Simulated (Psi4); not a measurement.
# Polarizability calculation, with input and output: SiHF2

- system: SiHF2, multiplicity 2, SMILES F[SiH]F
- method: B3LYP/def2-TZVP, UKS (Psi4 1.11)

The geometry comes from this level: GFN2-xTB.

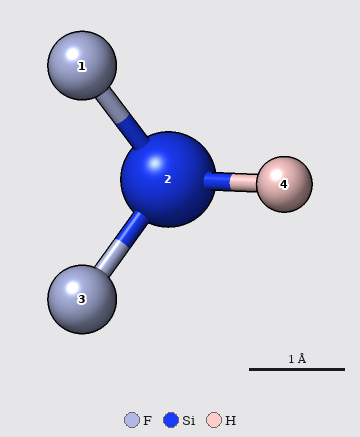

Figure 1. The input geometry (ball-and-stick view, seen on its broad side; atoms are numbered from 1 in the order of the input).

**Input (job.inp)**
```
memory 1600 mb

molecule mol {
  0 2
  F      2.31859947     1.23395336    -0.77531683
  Si    -0.05302572    -0.64796819    -0.56897764
  F     -2.33229998     1.35349744    -0.47768497
  H      0.06672623    -1.93948261     1.82197944
  units au
  symmetry c1
}

set {
  basis def2-TZVP
  reference uks
  puream true
  scf_type pk
  dft_radial_points 99
  dft_spherical_points 590
  maxiter 150
}

properties('b3lyp', properties=['dipole_polarizabilities'])
```

Run as:
```bash
psi4 -n 1 job.inp job.out
```

**Log**
```
Psi4 1.11 release

   => Loading Basis Set <=

    Name: DEF2-TZVP
    Role: ORBITAL
    Keyword: BASIS

         ---------------------------------------------------------
                                   SCF
                              UKS Reference
                        1 Threads,   1525 MiB Core
         ---------------------------------------------------------

  ==> Geometry <==

    Molecular point group: c1
    Full point group: C1

    Geometry (in Bohr), charge = 0, multiplicity = 2:

       Center              X                  Y                   Z               Mass
    ------------   -----------------  -----------------  -----------------  -----------------
         F            2.343629286762     0.799884389306    -0.209682889875    18.998403162730
         SI          -0.027995903238    -1.082037160694    -0.003343699875    27.976926534650
         F           -2.307270163238     0.919428469306     0.087948970125    18.998403162730
         H            0.091756046762    -2.373551580694     2.387613380125     1.007825032230

  Running in c1 symmetry.

  Rotational constants: A =      0.83100  B =      0.28473  C =      0.21977 [cm^-1]
  Rotational constants: A =  24912.67584  B =   8536.13388  C =   6588.44189 [MHz]
  Nuclear repulsion =  109.410123187225224

  Charge       = 0
  Multiplicity = 2
  Electrons    = 33
  Nalpha       = 17
  Nbeta        = 16

  ==> Algorithm <==

  SCF Algorithm Type is PK.
  DIIS enabled.
  MOM disabled.
  Fractional occupation disabled.
  Guess Type is SAD.
  Energy threshold   = 1.00e-06
  Density threshold  = 1.00e-06
  Integral threshold = 1.00e-12

  ==> Primary Basis <==

  Basis Set: DEF2-TZVP
    Blend: DEF2-TZVP
    Number of shells: 39
    Number of basis functions: 105
    Number of Cartesian functions: 120
    Spherical Harmonics?: true
    Max angular momentum: 3

  ==> DFT Potential <==

   => LibXC <=

    Version 7.1.2

   => Composite Functional: B3LYP <=

    B3LYP Hyb-GGA Exchange-Correlation Functional

    Deriv               =              1
    GGA                 =           TRUE
    Meta                =          FALSE

    Exchange Hybrid     =           TRUE
    MP2 Hybrid          =          FALSE

   => Exchange Functionals <=

    0.0800   Slater exchange
    0.7200         Becke 88

   => Exact (HF) Exchange <=

    0.2000               HF

   => Correlation Functionals <=

    0.1900   Vosko, Wilk & Nusair (VWN5_RPA)
    0.8100   Lee, Yang & Parr

   => LibXC Density Thresholds  <==

    XC_HYB_GGA_XC_B3LYP:  1.00E-15

   => Molecular Quadrature <=

    Radial Scheme          =       TREUTLER
    Pruning Scheme         =           NONE
    Nuclear Scheme         =       TREUTLER

    Blocking Scheme        =         OCTREE
    BS radius alpha        =              1
    Pruning alpha          =              1
    Radial Points          =             99
    Spherical Points       =            590
    Total Points           =         225560
    Total Blocks           =           1677
    Max Points             =            256
    Max Functions          =            103
    Weights Tolerance      =       1.00E-15

  ==> Integral Setup <==

  Using in-core PK algorithm.
   Calculation information:
      Number of atoms:                   4
      Number of AO shells:              39
      Number of primitives:             73
      Number of atomic orbitals:       120
      Number of basis functions:       105

      Integral cutoff                 1.00e-12
      Number of threads:                 1

  Performing in-core PK
  Using 30974790 doubles for integral storage.
  We computed 276769 shell quartets total.
  Whereas there are 304590 unique shell quartets.

  ==> DiskJK: Disk-Based J/K Matrices <==

    J tasked:                  Yes
    K tasked:                  Yes
    wK tasked:                  No
    Memory [MiB]:              927
    Schwarz Cutoff:          1E-12

  Cached 33.3% of DFT collocation blocks in 0.169 [GiB].

  Minimum eigenvalue in the overlap matrix is 4.5522733079E-03.
  Reciprocal condition number of the overlap matrix is 9.9926082216E-04.
    Using symmetric orthogonalization.

  ==> Pre-Iterations <==

  SCF Guess: Superposition of Atomic Densities via on-the-fly atomic UHF (no occupation information).

   -------------------------
    Irrep   Nso     Nmo
   -------------------------
     A        105     105
   -------------------------
    Total     105     105
   -------------------------

  ==> Iterations <==

                        Total Energy        Delta E     RMS |[F,P]|

   @UKS iter SAD:  -489.47411408590705   -4.89474e+02   0.00000e+00
   @UKS iter   1:  -489.86499667197631   -3.90883e-01   5.81921e-03 ADIIS/DIIS
   @UKS iter   2:  -489.68945518594126    1.75541e-01   9.35567e-03 ADIIS/DIIS
   @UKS iter   3:  -489.96891025137825   -2.79455e-01   8.44820e-04 ADIIS/DIIS
   @UKS iter   4:  -489.97110440203141   -2.19415e-03   7.12947e-05 DIIS
   @UKS iter   5:  -489.97112973028442   -2.53283e-05   2.02030e-05 DIIS
   @UKS iter   6:  -489.97113246262978   -2.73235e-06   3.75858e-06 DIIS
   @UKS iter   7:  -489.97113259220498   -1.29575e-07   1.44820e-06 DIIS
   @UKS iter   8:  -489.97113260331940   -1.11144e-08   4.34880e-07 DIIS
  Energy and wave function converged.

  ==> Post-Iterations <==

   Electrons on quadrature grid:
      Nalpha   =   17.0000004475 ; deviation = 4.475e-07
      Nbeta    =   16.0000005182 ; deviation = 5.182e-07
      Ntotal   =   33.0000009657 ; deviation = 9.657e-07

   @Spin Contamination Metric:   1.787604292E-03
   @S^2 Expected:                7.500000000E-01
   @S^2 Observed:                7.517876043E-01
   @S   Expected:                5.000000000E-01
   @S   Observed:                5.000000000E-01

    Orbital Energies [Eh]
    ---------------------

    Alpha Occupied:

       1A    -66.194096     2A    -24.689518     3A    -24.689501
       4A     -5.348688     5A     -3.708905     6A     -3.707543
       7A     -3.704806     8A     -1.214322     9A     -1.193175
      10A     -0.584968    11A     -0.505470    12A     -0.491324
      13A     -0.477481    14A     -0.445861    15A     -0.427188
      16A     -0.422146    17A     -0.252776

    Alpha Virtual:

      18A     -0.015376    19A      0.014291    20A      0.082650
      21A      0.136038    22A      0.162771    23A      0.198240
      24A      0.200620    25A      0.233948    26A      0.271622
      27A      0.315337    28A      0.351866    29A      0.373394
      30A      0.472954    31A      0.556630    32A      0.604532
      33A      0.609408    34A      0.637456    35A      0.679116
      36A      0.682607    37A      0.889679    38A      0.896240
      39A      0.897615    40A      0.914768    41A      0.927640
      42A      0.940991    43A      0.966168    44A      0.975444
      45A      1.001211    46A      1.037349    47A      1.108321
      48A      1.163751    49A      1.210045    50A      1.243662
      51A      1.320598    52A      1.381190    53A      1.565617
      54A      1.846264    55A      1.863792    56A      1.975352
      57A      2.036683    58A      2.097655    59A      2.117681
      60A      2.225616    61A      2.413153    62A      2.431586
      63A      2.463940    64A      2.494307    65A      2.601594
      66A      2.602089    67A      2.706461    68A      3.222825
      69A      3.243174    70A      3.247537    71A      3.302157
      72A      3.579274    73A      3.670691    74A      3.938137
      75A      3.987887    76A      5.961113    77A      6.145683
      78A      6.182010    79A      6.819542    80A      6.825041
      81A      6.841181    82A      6.841530    83A      6.845643
      84A      6.848478    85A      6.855968    86A      6.869808
      87A      6.880781    88A      6.882364    89A      6.905678
      90A      6.911700    91A      7.027237    92A      7.164231
      93A      8.232018    94A      8.272407    95A      8.275163
      96A      8.318083    97A      8.500652    98A      8.523790
      99A      8.527498   100A      8.615362   101A      8.645094
     102A      8.795506   103A     10.947312   104A     56.771282
     105A     56.816606

    Beta Occupied:

       1A    -66.190491     2A    -24.687239     3A    -24.687221
       4A     -5.344301     5A     -3.704844     6A     -3.702377
       7A     -3.699319     8A     -1.209420     9A     -1.188185
      10A     -0.573464    11A     -0.499791    12A     -0.484920
      13A     -0.466220    14A     -0.437787    15A     -0.425113
      16A     -0.407560

    Beta Virtual:

      17A     -0.125201    18A     -0.001161    19A      0.029425
      20A      0.095048    21A      0.139618    22A      0.187836
      23A      0.204868    24A      0.213008    25A      0.258789
      26A      0.297355    27A      0.324002    28A      0.366695
      29A      0.378599    30A      0.482522    31A      0.561944
      32A      0.609352    33A      0.611554    34A      0.641314
      35A      0.681588    36A      0.684904    37A      0.901215
      38A      0.905674    39A      0.927396    40A      0.930923
      41A      0.934465    42A      0.950631    43A      0.975030
      44A      0.985371    45A      1.014516    46A      1.070543
      47A      1.137088    48A      1.180921    49A      1.235999
      50A      1.254307    51A      1.338213    52A      1.394764
      53A      1.577196    54A      1.855758    55A      1.883120
      56A      1.978647    57A      2.040811    58A      2.107396
      59A      2.129082    60A      2.240686    61A      2.418295
      62A      2.437964    63A      2.473006    64A      2.497522
      65A      2.604341    66A      2.606686    67A      2.725730
      68A      3.228968    69A      3.244879    70A      3.252885
      71A      3.304519    72A      3.582573    73A      3.673820
      74A      3.941816    75A      3.991496    76A      5.979662
      77A      6.150513    78A      6.186428    79A      6.822781
      80A      6.827328    81A      6.844704    82A      6.845600
      83A      6.848281    84A      6.851298    85A      6.858450
      86A      6.873227    87A      6.884371    88A      6.885498
      89A      6.909107    90A      6.915057    91A      7.031211
      92A      7.168388    93A      8.237149    94A      8.276884
      95A      8.280697    96A      8.323681    97A      8.505042
      98A      8.530732    99A      8.534447   100A      8.620461
     101A      8.648247   102A      8.800607   103A     10.954585
     104A     56.773559   105A     56.818873

    Final Occupation by Irrep:
              A
    DOCC [    16 ]
    SOCC [     1 ]
    NA   [    17 ]
    NB   [    16 ]

  @UKS Final Energy:  -489.97113260331940

   => Energetics <=

    Nuclear Repulsion Energy =            109.4101231872252242
    One-Electron Energy =                -898.5801623839799959
    Two-Electron Energy =                 333.3586369269795000
    DFT Exchange-Correlation Energy =     -34.1597303335441964
    Empirical Dispersion Energy =           0.0000000000000000
    VV10 Nonlocal Energy =                  0.0000000000000000
    Total Energy =                       -489.9711326033194041

  UHF NO Occupations:
  HONO-2 :   15  A 1.9999043
  HONO-1 :   16  A 1.9992726
  HONO-0 :   17  A 1.0000000
  LUNO+0 :   18  A 0.0007274
  LUNO+1 :   19  A 0.0000957
  LUNO+2 :   20  A 0.0000350
  LUNO+3 :   21  A 0.0000178

Computation Completed

Properties will be evaluated at   0.000000,   0.000000,   0.000000 [a0]

Properties computed using the B3LYP density matrix

 Multipole Moments:

 ------------------------------------------------------------------------------------
     Multipole            Electronic (a.u.)      Nuclear  (a.u.)        Total (a.u.)
 ------------------------------------------------------------------------------------

 L = 1.  Multiply by 2.5417464519 to convert [e a0] to [Debye]
 Dipole X            :         -0.0414157            0.0270455           -0.0143702
 Dipole Y            :          1.3221204           -2.0482561           -0.7261357
 Dipole Z            :         -1.1799296            1.2451963            0.0652667
 Magnitude           :                                                    0.7292046

 ------------------------------------------------------------------------------------

         ---------------------------------------------------------
                       CPSCF Linear Response Solver
         ---------------------------------------------------------

   ==> Requested Responses <==

    Dipole polarizabilities

   ==> Coupled-Perturbed UKS Solver <==

    Maxiter             =         100
    Convergence         =   1.000E-06
    Number of equations =           6
   -----------------------------------------------------
     Iter   Residual RMS      Max RMS  Remain  Time [s]
   -----------------------------------------------------
    Guess      2.500e+00    2.534e+00       3         3
        1      1.166e+00    1.480e+00       3         7
        2      2.857e-01    3.106e-01       3        10
        3      7.038e-02    8.564e-02       3        14
        4      2.288e-02    3.081e-02       3        18
        5      7.601e-03    8.467e-03       3        22
        6      3.088e-03    4.234e-03       3        25
        7      6.799e-04    1.105e-03       3        29
        8      1.691e-04    2.466e-04       3        32
        9      3.311e-05    4.548e-05       3        36
       10      7.620e-06    8.870e-06       3        40
       11      1.549e-06    1.879e-06       3        43
       12      3.141e-07    3.840e-07       0        47
   -----------------------------------------------------

    Solver has converged.

   ==> Response Properties <==

    => Dipole polarizabilities <=

              X          Y          Z
    ----- ---------- ---------- ----------
      X     25.01569   -0.19696   -0.05333
      Y     -0.19696   24.27389   -2.77418
      Z     -0.05333   -2.77418   25.30654

	total time  =         59 seconds =       0.98 minutes

    Psi4 run time: 0:00:58.87
```

**Results in brief**

- outcome: converged
- total energy: −489.971133 hartree
- basis functions: 105
- ⟨S²⟩: 0.752
- dipole moment: 1.85 D
- hardware: 1 thread of Intel Xeon (Sapphire Rapids), 16 GiB of memory available, shared host
- wall time: 60 s
- peak memory: 0.64 GiB
